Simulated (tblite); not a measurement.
# [WSBr4]− (SMILES [S]=[W-]([Br])([Br])([Br])[Br]): GFN2-xTB

Aim: the electrostatic solvation energy at fixed shape (ddCPCM, ε = 4.81) of [WSBr4]− at GFN2-xTB, from 2 runs. Input form: a Python script.

The results are computed with tblite 0.8.0.

8 further runs of the same task are left out: 2 that didn't finish, 6 set aside as unsound or not needed.

### Step 1. The structure to begin with

[WSBr4]− has 6 atoms, charge -1, and is taken as a doublet. SMILES: `[S]=[W-]([Br])([Br])([Br])[Br]`. Geometry: a GFN2-xTB relaxation, a rough one for these elements and not checked as a minimum.

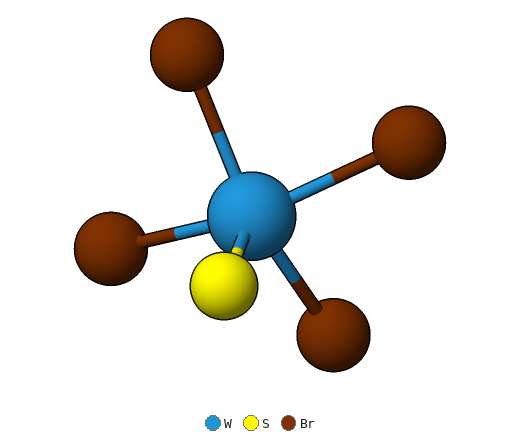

Viewed from a chosen angle; tungsten blue, sulfur yellow, bromine brown.

### Step 2. Energy and one-electron properties at GFN2-xTB

script.py reads:

```python
import json
import numpy as np
from tblite.interface import Calculator
from tblite.interface import symbols_to_numbers

geometry = """
W     -0.001460    -0.001460     0.074150
S      0.002920    -0.007180     2.259490
Br     2.404480     0.018250    -0.593800
Br    -0.007410     2.412470    -0.566960
Br    -2.408660    -0.011740    -0.590110
Br     0.010130    -2.410340    -0.582780
"""
lines = [l.split() for l in geometry.strip().splitlines()]
symbols = [l[0] for l in lines]
numbers = np.array(symbols_to_numbers(symbols))
positions = np.array([l[1:4] for l in lines], float) / 0.5291772

calculator = Calculator("GFN2-xTB", numbers, positions, charge=-1, uhf=1)
calculator.set("verbosity", 0)
calculator.add("bond-orders")
calculator.add("molecular-multipoles")
result = calculator.singlepoint()

thr = 0.2
print(f"Energy: {result.get('energy'):.8f} Eh")
eps = np.atleast_2d(result.get("orbital-energies")) * 27.211386
occ = np.atleast_2d(result.get("orbital-occupations"))
filled = occ.sum(axis=0) if eps.shape[0] == 1 else occ[0]
homo = np.nonzero(filled > 0.5)[0].max()
print("  MO   occupation   energy/eV")
for i in range(max(0, homo - 4), min(eps.shape[1], homo + 5)):
    print(f"{i + 1:4d} {filled[i]:10.4f} {eps[0, i]:12.4f}")
mu = result.get("dipole") * 2.541746
print(f"|mu|: {np.linalg.norm(mu):.4f} D, components " + " ".join(f"{c:.4f}" for c in mu))
q = result.get("charges")
print("atom     charge    atomic energy/Eh")
for i, (s, e) in enumerate(zip(symbols, result.get("energies"))):
    print(f"{s:<2}{i + 1:<3} {q[i]:9.4f} {e:14.6f}")
bo = result.get("bond-orders")
bo = bo[..., 0] if bo.ndim == 3 else bo
print("Wiberg-Mayer bond orders above {}:".format(thr))
for i in range(len(symbols)):
    for k in range(i):
        if bo[i, k] > thr:
            print(f"  {symbols[k]}{k + 1}-{symbols[i]}{i + 1}  {bo[i, k]:.3f}")
print("traceless quadrupole (xx xy yy xz yz zz, e bohr^2):", np.round(result.get("quadrupole"), 4))
out = {k: np.asarray(result.get(k)).tolist() for k in ("energy", "gradient", "charges", "dipole", "orbital-energies", "orbital-occupations", "bond-orders", "energies", "quadrupole")}
out.update(symbols=symbols, positions=(positions * 0.529177210903).tolist())
json.dump(out, open("results.json", "w"))
```

Run with:

```
$ python script.py
```

What it wrote:

```text
Energy: -22.62929026 Eh
  MO   occupation   energy/eV
  17     2.0000      -8.0412
  18     2.0000      -7.9392
  19     2.0000      -7.8947
  20     2.0000      -7.8905
  21     1.0000      -5.7142
  22     0.0000      -5.1515
  23     0.0000      -5.1412
  24     0.0000      -4.5168
  25     0.0000      -2.6369
|mu|: 1.6827 D, components -0.0133 -0.0188 1.6825
atom     charge    atomic energy/Eh
W 1      0.7249      -2.660688
S 2     -0.4156      -3.308258
Br3     -0.3266      -4.164651
Br4     -0.3280      -4.165387
Br5     -0.3269      -4.164885
Br6     -0.3279      -4.165421
Wiberg-Mayer bond orders above 0.2:
  W1-S2  0.979
  W1-Br3  0.979
traceless quadrupole (xx xy yy xz yz zz, e bohr^2): [-9.1688 -0.1195 -9.4718  0.0452 -0.1784 18.6405]
```

Run time: 0.16 s. Hardware: 1 thread of Arm Neoverse V1, shared host.

Atomic charges (e):

```tsv
atom	Mulliken
W1	+0.725
S2	-0.416
Br3	-0.327
Br4	-0.328
Br5	-0.327
Br6	-0.328
```

### Step 3. The polarisability at GFN2-xTB (ddCPCM ε = 4.81)

start.xyz reads:

```xyz
6

W     -0.001460    -0.001460     0.074150
S      0.002920    -0.007180     2.259490
Br     2.404480     0.018250    -0.593800
Br    -0.007410     2.412470    -0.566960
Br    -2.408660    -0.011740    -0.590110
Br     0.010130    -2.410340    -0.582780
```

run.py reads:

```python
# GFN2-xTB finite-field polarizability
import json
import numpy as np
from tblite.interface import Calculator
from tblite.library import ffi
from tblite.interface import symbols_to_numbers

symbols = list(map(str, np.loadtxt("start.xyz", skiprows=2, usecols=0, dtype=str, ndmin=1)))
numbers = np.array(symbols_to_numbers(symbols))
positions = np.loadtxt("start.xyz", skiprows=2, usecols=(1, 2, 3), ndmin=2) / 0.52917721

def dipole(field):
    calc = Calculator("GFN2-xTB", numbers, positions, charge=-1, uhf=1)
    calc.set("verbosity", 0)
    calc.set("accuracy", 0.01)
    calc.add("ddX-solvation", 4.81, "cpcm")
    calc.add("electric-field", ffi.new("double[3]", list(field)))
    return calc.singlepoint()

F = 0.0005  # field step, atomic units
wfn = dipole([0.0, 0.0, 0.0])
alpha = np.array([(dipole(F * v).get('dipole') - dipole(-F * v).get('dipole')) / (2 * F) for v in np.eye(3)])
print(f"E = {wfn.get('energy'):.8f} Eh")
print("polarizability tensor (bohr^3)")
for row in alpha:
    print("".join(f"{v:12.4f}" for v in row))
w = np.linalg.eigvalsh((alpha + alpha.T) / 2)
print("principal values", np.round(w, 3), " isotropic %.3f" % w.mean())
out = {k: np.asarray(wfn.get(k)).tolist() for k in ("energy", "gradient", "charges", "dipole", "orbital-energies", "orbital-occupations")}
out.update(symbols=symbols, positions=(positions * 0.529177210903).tolist(), alpha=alpha.tolist())
json.dump(out, open("results.json", "w"))
```

Run with:

```
$ python run.py
```

What it wrote:

```text
E = -22.68521912 Eh
polarizability tensor (bohr^3)
    347.7591      0.0353     -0.0492
      0.0353    348.3237      0.3207
     -0.0490      0.3205    255.3623
principal values [255.361 347.757 348.327]  isotropic 317.148
```

Run time: 1.3 s. Hardware: 1 thread of Arm Neoverse V1, shared host.

### Step 4. Summary of results

At GFN2-xTB:

| quantity | value |
| --- | --- |
| gas phase: total energy | -22.62929 Eh |
| gas phase: HOMO energy (as the program lists it) | -5.71 eV |
| gas phase: LUMO energy (as the program lists it) | -5.15 eV |
| gas phase: largest force on an atom | 0.021 eV/Å |
| ddCPCM, ε = 4.81: total energy | -22.68522 Eh |
| ddCPCM, ε = 4.81: HOMO energy (as the program lists it) | -8.79 eV |
| ddCPCM, ε = 4.81: LUMO energy (as the program lists it) | -8.24 eV |
| ddCPCM, ε = 4.81: largest force on an atom | 0.089 eV/Å |
| ddCPCM, ε = 4.81: mean static polarisability | 317.1 bohr³ |
| energy change from gas to solvent at fixed shape | -1.522 eV |

**Reading.** The solvent model (ddCPCM, ε = 4.81) lowers the energy by 1.52 eV (−35 kcal/mol) at the same shape. It holds the electrostatic part alone, without cavity or dispersion terms. Mulliken charges (ddCPCM, ε = 4.81) run from -0.43 on S2 to +0.72 on W1.
